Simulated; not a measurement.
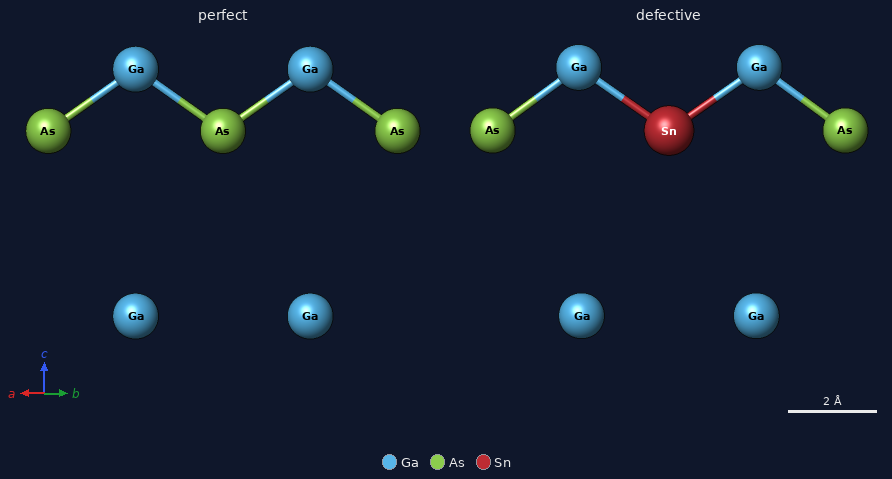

Left: perfect GaAs. Right: the same region with one point defect, after relaxing the atoms in a supercell of 64 sites. A ball-and-stick model of the atoms within 5.4 Å of one point, in a slice 3.4 Å thick across the line of sight, seen along [110].

These are results of DFT, PBEsol, PAW, plane waves, not measurements. Set-up: plane-wave cutoff 420 eV; k-point mesh 1 × 1 × 1; mesh shifted by (0.25, 0.25, 0.25); no spin polarisation. Fermi-Dirac smearing of 0.01 eV. A uniform background neutralises the charged cell. The axes drawn are those of the host's conventional cell.

### What kind of defect was made?

An arsenic atom is replaced by tin.

The charge state of the cell is −1.

### How does the lattice respond?

In the host the As atom has 4 Ga at 2.45 Å; the Sn atom ends with 4 Ga at 2.52 to 2.53 Å. Of the host's atoms, a gallium atom moves furthest from its site, by 0.08 Å.

Limits of the set-up: the cell is charged, on a uniform background, and energies carry no finite-size correction.

Timing: the PBEsol relaxation behind this (64 atoms in its input) took 7 s of wall time on one NVIDIA GB300 GPU, with 8 threads of Arm Neoverse V2. Command: `dft run in.yaml --threads 8 --pin off --max-ram 118750MiB --runs-dir r --events-out ev --progress --plain --backend cuda --devices 0,`. The machine was shared, and the program was a development build.
